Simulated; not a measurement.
# Be2PtBr3: what a guessed cell relaxes into

Aim: relax a trial structure of Be2PtBr3 and see where it ends.

Method: DFT PBE, scalar-relativistic, plane waves, PAW.

1 further run of the same task is left out (it didn't finish).

## Step 1: The system as given

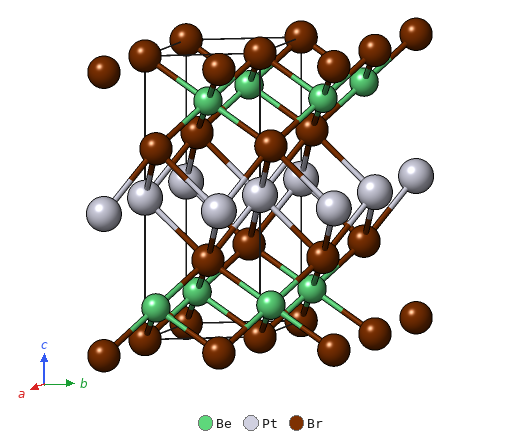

Start, viewed slightly off an axis; beryllium green, platinum light grey, bromine brown. 2×2×1 cells are drawn. Atoms on the faces are drawn again on the opposite ones.

As a file:

```
CELL_PARAMETERS angstrom
3.71605 0.00000 0.00000
-1.85802 3.21819 0.00000
0.00000 0.00000 9.14382
ATOMIC_POSITIONS crystal
Be 0.33333 0.66667 0.85381
Be 0.66667 0.33333 0.14619
Pt 0.00000 0.00000 0.50000
Br 0.66667 0.33333 0.70763
Br 0.00000 0.00000 0.00000
Br 0.33333 0.66667 0.29237
```

A structure generator made this guess: close-packed anion layers stacked ABC|A, with sites between them filled layer by layer (P-3m1, No. 164). Lengths come from tabulated atomic sizes and are only a guess.

## Step 2: The guess as it stands, on a coarse mesh

Input file input.yaml:

```yaml
crystal:
  lattice:
    - [3.71604924, 0.0, 0.0]
    - [-1.85802462, 3.21819305, 0.0]
    - [0.0, 0.0, 9.14382393]
  atoms:
    - { symbol: Be, position: [0.33333333, 0.66666667, 0.85381345] }
    - { symbol: Be, position: [0.66666667, 0.33333333, 0.14618655] }
    - { symbol: Pt, position: [0.0, 0.0, 0.5] }
    - { symbol: Br, position: [0.66666667, 0.33333333, 0.7076269] }
    - { symbol: Br, position: [0.0, 0.0, 0.0] }
    - { symbol: Br, position: [0.33333333, 0.66666667, 0.2923731] }
basis:
  ecutwfc: 420
kpoints:
  mp_grid: { grid: [6, 6, 2] }
hamiltonian:
  xc: pbe
scf:
  occupations: { method: gaussian, width: 0.1 }
  lower_state_search: "off"
output:
  forces: true
  stress: true
  eigenvalues: true
```

Started as:

```bash
$ dft run input.yaml --threads 1 --pin off --max-ram 2560MiB --backend cpu --events-out ev --progress --plain --runs-dir out
```

Standard output, shortened:

```text
[...]
SCF converged after 7 iterations
Free energy (F): -21055.317531 eV
[...]
E sigma→0 (E₀):  -21055.313302 eV
Entropy (-TS):   -0.008458 eV (-1.410 meV/atom)
Fermi energy:    9.992771 eV
[...]
--- Forces (eV/Å), atoms counted from 1 ---
  atom   1  Be    -0.00000000    -0.00000000    -1.04463460
  atom   2  Be     0.00000000     0.00000000     1.04463460
  atom   3  Pt    -0.00000000    -0.00000000     0.00000000
  atom   4  Br    -0.00000000     0.00000000     0.11152391
  atom   5  Br    -0.00000000     0.00000000     0.00000000
  atom   6  Br     0.00000000    -0.00000000    -0.11152391
[...]
--- Stress (GPa, compression-positive) ---
       -1.453538      -0.000000       0.000000
       -0.000000      -1.453538      -0.000000
        0.000000       0.000000       4.045898
  P = ⅓ Tr σ = 0.3796 GPa (3.796 kbar)
--- Band table (eV; the first three rows and the last of 14) ---
  k-point 0: bands = ["-86.5216", "-40.9579", "-40.8270", "-40.8270", "-8.8896", "-7.5642", "-7.4188", "1.8620", "2.8527", "4.7108", "4.7108", "5.3681", "5.3681", "5.9504", "5.9504", "6.0109", "7.7919", "8.4429", "8.4429", "8.7801", "8.9291", "8.9291", "10.1141", "11.3470", "11.7369", [...]
[...]
```

It took 5.4 s on 1 thread of Arm Neoverse N1, shared host; peak memory 0.35 GiB.

Read-out: pressure 0.4 GPa, largest force 1.04 eV/Å, gap on this mesh none (metal). A cheap, loose relaxation comes first.

## Step 3: Spin check on a coarse mesh

Changes to input.yaml since step 2:

```diff
@@ -8,3 +8,3 @@
     - { symbol: Be, position: [0.66666667, 0.33333333, 0.14618655] }
-    - { symbol: Pt, position: [0.0, 0.0, 0.5] }
+    - { symbol: Pt, position: [0.0, 0.0, 0.5], spin: 1.0 }
     - { symbol: Br, position: [0.66666667, 0.33333333, 0.7076269] }
@@ -25 +25,4 @@
   eigenvalues: true
+  populations: true
+magnetization:
+  spin_polarized: true
```

Started as:

```bash
$ dft run input.yaml --threads 1 --pin off --max-ram 2560MiB --backend cpu --events-out ev --progress --plain --runs-dir out
```

Standard output, shortened:

```text
[...]
SCF converged after 16 iterations
Magnetization: 0.0000 μB (21.5000 up, 21.5000 down)
Absolute magnetization: 0.0000 μB (∫|ρ↑−ρ↓|, with the PAW one-centre terms)
Spin contamination: 0.0000 ħ² per cell (⟨S²⟩ above its minimum at these occupations)
[...]
        0.000000       0.000000       4.045821
  P = ⅓ Tr σ = 0.3796 GPa (3.796 kbar)
--- Band table (eV; the first three rows and the last of 28) ---
[... band rows left out ...]
[...]
--- Löwdin populations: 6 sites ---
  site symbol       q [e]    m [muB]
     0     Be      0.9107     0.0000
     1     Be      0.9107     0.0000
     2     Pt     18.1313    -0.0000
     3     Br      7.3130    -0.0000
     4     Br      7.4350    -0.0000
     5     Br      7.3130    -0.0000
  spilling = 0.022938 (of n_electrons = 43.000000)
```

Wall time 19 s (1 thread of Arm Neoverse N1, shared host); peak memory 0.39 GiB.

Per atom:

| atom | Löwdin electrons |
| --- | --- |
| Be1 | 0.91 |
| Be2 | 0.91 |
| Pt3 | 18.13 |
| Br4 | 7.31 |
| Br5 | 7.43 |
| Br6 | 7.31 |

The Löwdin counts miss 0.99 of the 43 electrons, which the atomic orbitals do not span, so they are no charges.

The same cell is solved with trial moments on Pt. The largest site moment that stays is 0.00 μB and the cell's total 0.00 μB. The workflow keeps spin only above 0.25 μB on a site, so the next run goes without spin.

(Continued in part 2 of 3.)
